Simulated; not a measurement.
## ZnCO: geometry relaxation (part 1 of 3)

- system: ZnCO (slab, 3 atoms in the cell)
- method: DFT PBE+D3(BJ), scalar-relativistic, plane waves, PAW, PAW set soft_1, spin-polarised

The input holds or restrains some coordinates. Forces given for the steps count only the free coordinates. Figures and captions count atoms from 1; the log counts them from 0 in places.

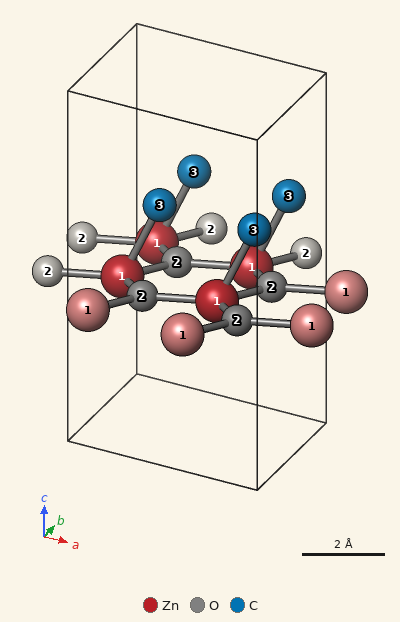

**Figure 1.** The structure as given in the input (ball-and-stick view of the 2 × 2 repeat of the cell, with the vacuum cut short, seen slightly off an axis; neighbours outside the cell are drawn fainter; atoms are numbered from 1 in the order of the input). An atom can appear more than once, as a periodic image.

Input
```yaml
crystal:
  lattice:
    - [3.2718507615, 0.0, 0.0]
    - [-1.6359253808, 2.8335058768, 0.0]
    - [0.0, 0.0, 15.5]
  atoms:
    - { symbol: Zn, position: [0.3333333333, 0.6666666667, 0.2580645161] }
    - { symbol: O, position: [0.6666666667, 0.3333333333, 0.2580645161] }
    - { symbol: C, position: [0.6666666667, 0.8333333333, 0.3787665999], spin: 2.0 }
basis:
  ecutwfc: 420
kpoints:
  mp_grid: { grid: [9, 9, 1] }
hamiltonian:
  xc: pbe
  pseudopotentials: { kind: paw, paw: { folder: soft_1 } }
  dispersion: d3bj
scf:
  occupations: { method: gaussian, width: 0.05 }
output:
  forces: true
  eigenvalues: true
  populations: true
magnetization:
  spin_polarized: true
relax:
  adjacent_minimum: "off"
  f_tol: 0.025
  max_steps: 16
  constraints: [{ sites: [0, 1] }, { sites: [2], fix: xy }]
efield:
  axis: 3
  dipole_correction: true
  ramp_width: 0.04
```

Machine: 1 thread of Arm Neoverse V1, 24 GiB of memory available, shared host.

Command:
```bash
dft run input.yaml --threads 1 --pin off --max-ram 3072MiB --backend cpu --events-out ev --progress --plain --runs-dir out
```

The program's output
```
Engine: dft, aarch64-unknown-linux-gnu
Pseudopotentials: kind: paw
Pseudopotential: Zn, paw, valence charge 12, recommended cutoff 420 eV (normal), [file]
Pseudopotential: O, paw, valence charge 6, recommended cutoff 420 eV (normal), [file]
Pseudopotential: C, paw, valence charge 4, recommended cutoff 420 eV (normal), [file]
Functional definition: PBE
  parameter kappa = 0.804
  parameter beta = 0.06672455060314922
  exchange = pbe_x(kappa = kappa, mu = beta*pi^2/3)
  correlation = pbe_c(beta = beta)
Crystal: 3 atoms, lattice volume = 143.698 Å³
Basis set: ecut = 420 eV, 2871 PW (Γ), exchange–correlation on 48×48×216 points (8 copies of the dense FFT grid, shifted against one another)
Bands: 16, of which v1, the nominal top of the filled ones, is band 11 counted from 1 (10 counted from 0)
Symmetry: 2 space group operations
k-points: 25 of 81 (time reversal used)
Non-local potential: Zn, projectors of the file, l = 0: 2, l = 1: 2, l = 2: 3, l = 3: 1
Non-local potential: O, projectors of the file, l = 0: 2, l = 1: 2, l = 2: 1
Non-local potential: C, projectors of the file, l = 0: 2, l = 1: 2, l = 2: 1
PAW form: soft (Blöchl's): semilocal exchange-correlation on the pseudo side does not see the compensation charge
PAW one-centre angular grid: Zn, 590 points (default); XC on 64 Gauss nodes
PAW one-centre angular grid: O, 110 points (default); XC on 64 Gauss nodes
PAW one-centre angular grid: C, 110 points (default); XC on 64 Gauss nodes
Initial density: superposition of atomic densities (neutral atoms: chi_scale 0, normalization atom)
Starting moments: Σ|m| = 2 μB on 1 of 3 sites
Initial wavefunctions: pseudopotential atomic-orbital guess
Functional: x = pbe(κ = 0.804, μ = 0.2195149727645171), c = pbe(β = 0.06672455060314922)
SCF iter   1: F=—  HF=-4132.223502 eV  |F-HF|=—  |Δ(HF+E_count)|=         —  Δρ=3.86e-2 (↑3.86e-2 ↓3.30e-2)  dr2=7.86e0  dr2_m=6.68e-2  M=2.000 μB ∫|m|=2.000 μB  β_m=0.30  ethr=3.10e-3  p=0.000 e·Å  D=5.17e-6 V/Å  ΔV_dip=-0.00 eV  dr2_dipole=2.53e-3  V_vac-E_F(+/−)=6.39/6.39 eV  ⟨swp⟩=6.6  Hψ=5141  notcnv=0
efield: sawtooth ramp at fractional position 0.7984 (placed from the atoms, in the widest stretch of the axis that holds none; the zero of the levels goes with the place), width 0.0400; the density the first Hamiltonian is built on has a dipole p = 0.000 e·Å; the dipole correction subtracts the counter field D = 5.17e-6 V/Å, which shifts the + side's vacuum level by -0.00 eV against the − side's; the planar-averaged density in the ramp window peaks in size at 6.0e-6 e/Å³
preconditioner: auto → LDOS  [metal: Δε(μ)=0.036 eV  Ē_g=11.028 eV  σ=0.050 eV  W_gap=0.38  n_scr=8 (ndim 8)  ℏωp=14.5 eV  f_vac=0.650  D(μ)=1.95/eV (n_scr^D=6)]
spin=Collinear: LDOS preconditioning applied to the charge; magnetization (m = ρ↑ − ρ↓) channel mixes plain (no charge-response kernel on spin).
SCF iter   2: F=—  HF=-4130.956323 eV  |F-HF|=—  |Δ(HF+E_count)|=    1.27e0  Δρ=2.31e-2 (↑2.31e-2 ↓1.94e-2)  dr2=2.90e0  dr2_m=3.57e-2  M=2.000 μB ∫|m|=2.000 μB  β_m=0.30  ethr=3.10e-3  p=-0.086 e·Å  D=-1.08e-1 V/Å  ΔV_dip=1.67 eV  dr2_dipole=1.03e-2  V_vac-E_F(+/−)=6.33/4.66 eV  ⟨swp⟩=2.3  Hψ=1971  notcnv=0  defer=51  κ⁻¹=1.0e0(r=1)
SCF iter   3: F=—  HF=-4130.330441 eV  |F-HF|=—  |Δ(HF+E_count)|=   6.26e-1  Δρ=8.81e-3 (↑8.81e-3 ↓7.78e-3)  dr2=2.66e-1  dr2_m=1.82e-2  M=1.906 μB ∫|m|=1.907 μB  β_m=0.30  ethr=3.10e-3  p=-0.149 e·Å  D=-1.87e-1 V/Å  ΔV_dip=2.90 eV  dr2_dipole=2.91e-2  V_vac-E_F(+/−)=6.21/3.31 eV  ⟨swp⟩=3.7  Hψ=2040  notcnv=0  defer=51  κ⁻¹=2.6e-2(r=2)
SCF iter   4: F=—  HF=-4130.312607 eV  |F-HF|=—  |Δ(HF+E_count)|=   1.78e-2  Δρ=5.60e-3 (↑5.60e-3 ↓3.65e-3)  dr2=4.92e-2  dr2_m=1.25e-2  M=1.891 μB ∫|m|=1.893 μB  β_m=0.30  ethr=1.21e-3  p=-0.110 e·Å  D=-1.39e-1 V/Å  ΔV_dip=2.15 eV  dr2_dipole=6.81e-4  V_vac-E_F(+/−)=6.11/3.95 eV  ⟨swp⟩=3.2  Hψ=1815  notcnv=0  defer=46  κ⁻¹=3.3e-3(r=3)
SCF iter   5: F=—  HF=-4130.325384 eV  |F-HF|=—  |Δ(HF+E_count)|=   1.28e-2  Δρ=3.28e-3 (↑2.93e-3 ↓3.28e-3)  dr2=9.68e-3  dr2_m=7.96e-3  M=1.879 μB ∫|m|=1.881 μB  β_m=0.30  ethr=2.24e-4  p=-0.112 e·Å  D=-1.42e-1 V/Å  ΔV_dip=2.19 eV  dr2_dipole=1.83e-6  V_vac-E_F(+/−)=6.03/3.84 eV  ⟨swp⟩=2.5  Hψ=1365  notcnv=0  defer=46  κ⁻¹=9.7e-4(r=4)
SCF iter   6: F=—  HF=-4130.336447 eV  |F-HF|=—  |Δ(HF+E_count)|=   1.11e-2  Δρ=2.53e-3 (↑2.53e-3 ↓1.89e-3)  dr2=1.86e-3  dr2_m=5.50e-3  M=1.879 μB ∫|m|=1.881 μB  β_m=0.30  ethr=4.40e-5  p=-0.107 e·Å  D=-1.34e-1 V/Å  ΔV_dip=2.08 eV  dr2_dipole=5.03e-11  V_vac-E_F(+/−)=6.02/3.94 eV  ⟨swp⟩=2.7  Hψ=1479  notcnv=0  defer=44  κ⁻¹=4.4e-4(r=5)
SCF iter   7: F=—  HF=-4130.342997 eV  |F-HF|=—  |Δ(HF+E_count)|=   6.55e-3  Δρ=1.85e-3 (↑1.85e-3 ↓1.55e-3)  dr2=3.36e-4  dr2_m=3.64e-3  M=1.878 μB ∫|m|=1.880 μB  β_m=1.20  ethr=8.44e-6  p=-0.106 e·Å  D=-1.33e-1 V/Å  ΔV_dip=2.06 eV  dr2_dipole=8.81e-6  V_vac-E_F(+/−)=6.00/3.94 eV  ⟨swp⟩=2.7  Hψ=1565  notcnv=0  defer=44
Mixer restart at iter 7: flushing history
spin-set hold released at iteration 7 (site moments contracting): the magnetisation degrees of freedom join the quasi-Newton model from the next iteration; the mixer history was flushed
SCF iter   8: F=—  HF=-4130.348757 eV  |F-HF|=—  |Δ(HF+E_count)|=   5.76e-3  Δρ=1.27e-3 (↑1.27e-3 ↓4.75e-4)  dr2=1.38e-3  dr2_m=5.05e-4  M=1.877 μB ∫|m|=1.881 μB  β_m=0.38  ethr=1.53e-6  p=-0.106 e·Å  D=-1.33e-1 V/Å  ΔV_dip=2.06 eV  dr2_dipole=2.32e-5  V_vac-E_F(+/−)=5.99/3.93 eV  ⟨swp⟩=2.7  Hψ=1631  notcnv=0  defer=44
density mixer auto → msr1: a metal under ldos (density of states about μ 1.23 of a free-electron gas's, 8 screened modes)
SCF iter   9: F=—  HF=-4130.349291 eV  |F-HF|=—  |Δ(HF+E_count)|=   5.35e-4  Δρ=8.82e-4 (↑8.82e-4 ↓4.12e-4)  dr2=6.19e-4  dr2_m=3.36e-4  M=1.877 μB ∫|m|=1.881 μB  β_m=0.69  ethr=1.53e-6  p=-0.106 e·Å  D=-1.34e-1 V/Å  ΔV_dip=2.07 eV  dr2_dipole=2.79e-5  V_vac-E_F(+/−)=6.01/3.93 eV  ⟨swp⟩=2.6  Hψ=1370  notcnv=0  defer=45
SCF iter  10: F=—  HF=-4130.349998 eV  |F-HF|=—  |Δ(HF+E_count)|=   7.07e-4  Δρ=2.21e-4 (↑2.21e-4 ↓1.05e-4)  dr2=6.39e-5  dr2_m=1.99e-5  M=1.877 μB ∫|m|=1.881 μB  β_m=0.82  ethr=1.53e-6  p=-0.108 e·Å  D=-1.36e-1 V/Å  ΔV_dip=2.11 eV  dr2_dipole=6.04e-6  V_vac-E_F(+/−)=6.04/3.93 eV  ⟨swp⟩=2.0  Hψ=1487  notcnv=0  defer=45
SCF iter  11: F=—  HF=-4130.350036 eV  |F-HF|=—  |Δ(HF+E_count)|=   3.75e-5  Δρ=1.35e-4 (↑1.21e-4 ↓1.35e-4)  dr2=5.28e-5  dr2_m=1.28e-6  M=1.877 μB ∫|m|=1.882 μB  β_m=0.67  ethr=2.90e-7  p=-0.109 e·Å  D=-1.37e-1 V/Å  ΔV_dip=2.12 eV  dr2_dipole=8.75e-7  V_vac-E_F(+/−)=6.05/3.92 eV  ⟨swp⟩=2.0  Hψ=1407  notcnv=0  defer=45
SCF iter  12: F=-4130.350023 eV  HF=-4130.350021 eV  |F-HF|=2.02e-6  |Δ(HF+E_count)|=   1.48e-5  Δρ=3.12e-5 (↑3.12e-5 ↓2.71e-5)  dr2=2.66e-6  dr2_m=2.96e-7  M=1.877 μB ∫|m|=1.882 μB  ethr=7.10e-8  p=-0.109 e·Å  D=-1.37e-1 V/Å  ΔV_dip=2.12 eV  dr2_dipole=1.22e-7  V_vac-E_F(+/−)=6.05/3.93 eV  ⟨swp⟩=8.3  Hψ=4749  notcnv=0
SCF 1 converged in 12 iterations: F = -4130.350023 eV  dr2 = 2.66e-6
  greatest PAW one-centre occupation: 0.987 electrons in one spin orbital (limit 2), on the Zn atom at site 0 (counted from 0), in its partial waves of l = 2
relax step   1: F+E_penalty+E_count = -4130.35002278 eV  Δ(F+E_penalty+E_count) = +0.000e0 eV  max|allowed force component| = 7.912e-1 eV/Å  Δτ_max = 0.0000 Å  (12 SCF iters, dr2 threshold 1.56e-5 eV, accepted)
Initial density: handed on by an earlier stage of this run
Starting moments: Σ|m| = 2 μB on 1 of 3 sites; this step starts from the density that it was given
Initial wavefunctions: those handed on with the density
iter 1 solved again at ethr=1.03e-4 eV; its pass at ethr=3.10e-3 eV (dr2=2.26e-2 eV) is discarded
SCF iter   1: F=—  HF=-4130.392508 eV  |F-HF|=—  |Δ(HF+E_count)|=         —  Δρ=2.62e-3 (↑2.62e-3 ↓1.56e-3)  dr2=2.29e-2  dr2_m=1.81e-3  M=1.894 μB ∫|m|=1.899 μB  β_m=1.20  ethr=1.03e-4  p=-0.109 e·Å  D=-1.37e-1 V/Å  ΔV_dip=2.12 eV  dr2_dipole=2.94e-3  V_vac-E_F(+/−)=6.07/3.95 eV  ⟨swp⟩=1.5  Hψ=3527  notcnv=0  defer=46
efield: sawtooth ramp at fractional position 0.7984 (handed on by an earlier solve), width 0.0400; the density the first Hamiltonian is built on has a dipole p = -0.109 e·Å; the dipole correction subtracts the counter field D = -1.37e-1 V/Å, which shifts the + side's vacuum level by +2.12 eV against the − side's; the planar-averaged density in the ramp window peaks in size at 6.0e-6 e/Å³
preconditioner: auto → LDOS  [metal: Δε(μ)=0.054 eV  Ē_g=10.526 eV  σ=0.050 eV  W_gap=0.46  n_scr=8 (ndim 8)  ℏωp=14.5 eV  f_vac=0.659  D(μ)=1.35/eV (n_scr^D=6)]
spin=Collinear: LDOS preconditioning applied to the charge; magnetization (m = ρ↑ − ρ↓) channel mixes plain (no charge-response kernel on spin).
SCF iter   2: F=—  HF=-4130.393225 eV  |F-HF|=—  |Δ(HF+E_count)|=   7.17e-4  Δρ=1.33e-3 (↑1.33e-3 ↓1.23e-3)  dr2=1.15e-2  dr2_m=7.59e-5  M=1.901 μB ∫|m|=1.906 μB  β_m=1.20  ethr=1.03e-4  p=-0.107 e·Å  D=-1.35e-1 V/Å  ΔV_dip=2.10 eV  dr2_dipole=1.42e-3  V_vac-E_F(+/−)=6.08/3.99 eV  ⟨swp⟩=2.0  Hψ=1156  notcnv=0  defer=46  κ⁻¹=1.0e0(r=1)
preconditioner: auto → none  [insulator: Δε(μ)=0.052 eV  Ē_g=10.510 eV  σ=0.050 eV  W_gap=0.51  n_scr=8 (ndim 8)  ℏωp=14.5 eV  f_vac=0.659  D(μ)=1.23/eV (n_scr^D=6)  ε∞_Penn≈2.9]
density mixer auto → broyden: gapped, with few screened modes (density of states about μ 1.19 of a free-electron gas's, 8 screened modes)
SCF iter   3: F=—  HF=-4130.392730 eV  |F-HF|=—  |Δ(HF+E_count)|=   4.95e-4  Δρ=9.79e-4 (↑9.79e-4 ↓7.81e-4)  dr2=5.49e-3  dr2_m=2.77e-4  M=1.902 μB ∫|m|=1.907 μB  β_m=1.20  ethr=5.22e-5  p=-0.099 e·Å  D=-1.25e-1 V/Å  ΔV_dip=1.94 eV  dr2_dipole=8.26e-4  V_vac-E_F(+/−)=6.07/4.13 eV  ⟨swp⟩=2.5  Hψ=1340  notcnv=0  defer=46  κ⁻¹=5.1e-2(r=2)
SCF iter   4: F=—  HF=-4130.392425 eV  |F-HF|=—  |Δ(HF+E_count)|=   3.05e-4  Δρ=3.73e-4 (↑3.58e-4 ↓3.73e-4)  dr2=2.21e-4  dr2_m=9.44e-6  M=1.904 μB ∫|m|=1.909 μB  β_m=1.20  ethr=2.49e-5  p=-0.103 e·Å  D=-1.30e-1 V/Å  ΔV_dip=2.02 eV  dr2_dipole=2.55e-6  V_vac-E_F(+/−)=6.09/4.07 eV  ⟨swp⟩=1.8  Hψ=1147  notcnv=0  defer=47  κ⁻¹=3.0e-3(r=3)
SCF iter   5: F=—  HF=-4130.392587 eV  |F-HF|=—  |Δ(HF+E_count)|=   1.63e-4  Δρ=1.49e-4 (↑1.35e-4 ↓1.49e-4)  dr2=4.17e-5  dr2_m=8.70e-7  M=1.906 μB ∫|m|=1.911 μB  β_m=1.20  ethr=1.00e-6  p=-0.105 e·Å  D=-1.32e-1 V/Å  ΔV_dip=2.04 eV  dr2_dipole=2.59e-6  V_vac-E_F(+/−)=6.09/4.05 eV  ⟨swp⟩=2.0  Hψ=1373  notcnv=0  defer=47  κ⁻¹=6.4e-4(r=4)
SCF iter   6: F=-4130.392631 eV  HF=-4130.392618 eV  |F-HF|=1.27e-5  |Δ(HF+E_count)|=   3.06e-5  Δρ=6.02e-5 (↑5.77e-5 ↓6.02e-5)  dr2=6.86e-6  dr2_m=8.19e-8  M=1.906 μB ∫|m|=1.911 μB  ethr=1.78e-7  p=-0.104 e·Å  D=-1.31e-1 V/Å  ΔV_dip=2.04 eV  dr2_dipole=6.67e-9  V_vac-E_F(+/−)=6.09/4.05 eV  ⟨swp⟩=9.6  Hψ=4262  notcnv=0
SCF 2 converged in 6 iterations: F = -4130.392631 eV  dr2 = 6.86e-6
relax step   2: F+E_penalty+E_count = -4130.39263057 eV  Δ(F+E_penalty+E_count) = -4.261e-2 eV  max|allowed force component| = 5.641e-1 eV/Å  Δτ_max = 0.0633 Å  (6 SCF iters, dr2 threshold 3.91e-5 eV, accepted)
iter 1 solved again at ethr=7.01e-4 eV; its pass at ethr=3.10e-3 eV (dr2=1.54e-1 eV) is discarded
```

The PBE+D3(BJ) relaxation behind this (3 atoms in its input) took 88 s of wall time on one thread of Arm Neoverse V1. The machine was shared, so the time is rough. The program was a development build.
